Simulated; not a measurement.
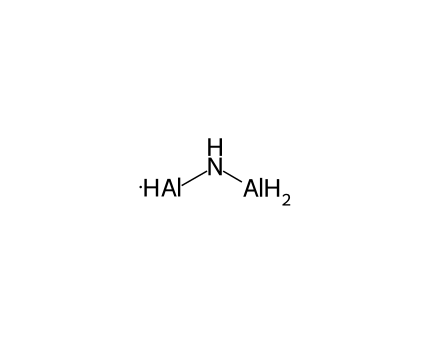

Structural formula above. Charge 0, doublet. The geometry was computed by an optimisation with PBE0-D4/def2-TZVP. No frequency run is at hand to confirm it as a minimum.

Describe the 3D structure.

Formula Al2H4N. SMILES: `[AlH][NH][AlH2]`. The point group is Cs. It is an open-shell species. All atoms lie on one plane. Coordination: 1 Al bent; 1 N trigonal planar; 1 Al trigonal planar.

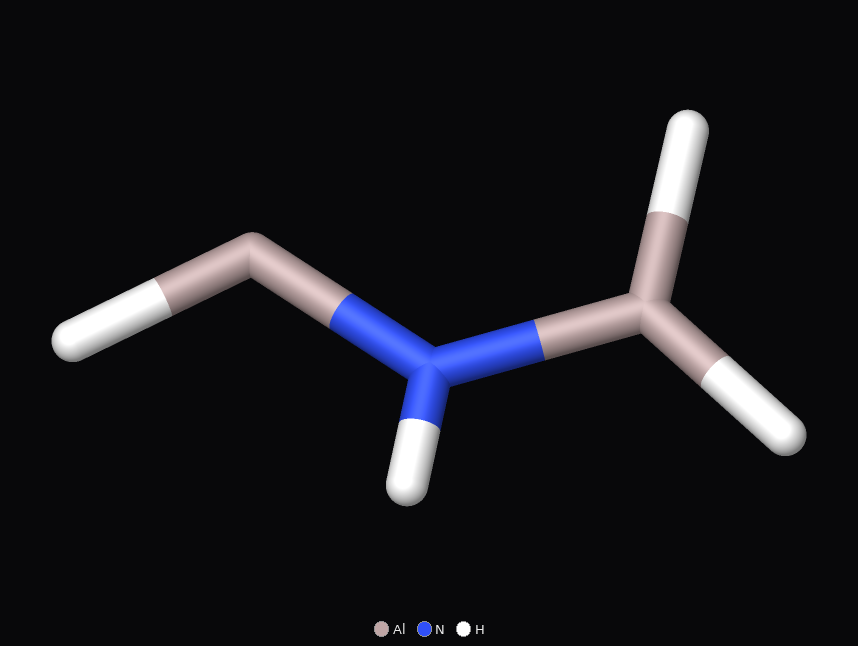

The PBE0-D4/def2-TZVP relaxation behind this (7 atoms in its input) took 66 s of wall time on 2 threads of Arm Neoverse V1. The host was shared, so the time is rough. The program was a development build.
